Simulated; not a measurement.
```sh
dft run in.yaml --threads 2 --pin off --events-out ev --progress --plain --max-ram 4352MiB
```

```yaml
crystal:
  periodic: [false, false, false]
  atoms:
    - {symbol: C, position_ang: [0.293682, 0.907565, 0.140810]}
    - {symbol: Si, position_ang: [-0.400570, -0.700385, -0.186850]}
    - {symbol: F, position_ang: [0.109654, -2.118791, 0.311438]}
    - {symbol: H, position_ang: [-1.614139, -0.812443, -1.026836]}
basis:
  gaussian: {orbitals: def2-TZVPP}
hamiltonian: {xc: pbe, dispersion: d4}
```

Describe the molecule in this file.

Formula CHFSi. The point group is Cs. All atoms lie on one plane. Coordination: 1 Si trigonal planar.

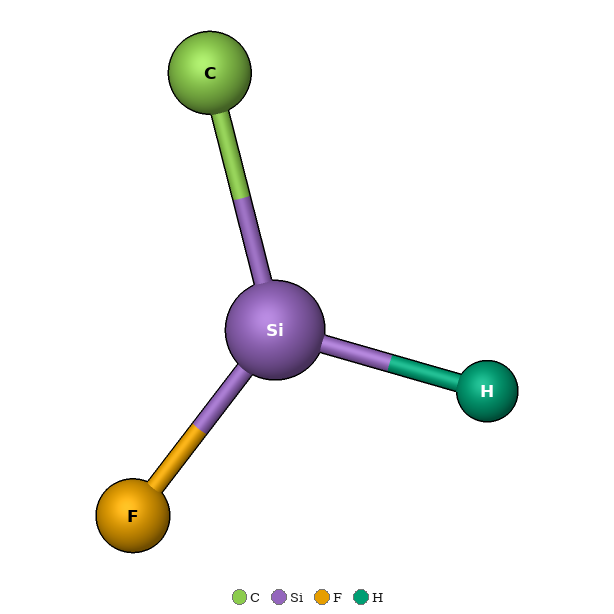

Run time: the PBE-D4/def2-TZVPP run behind this (4 atoms in its input) took 1.8 s (wall time) on 2 threads of Arm Neoverse V1. The host was shared with other jobs. The program was a development build.
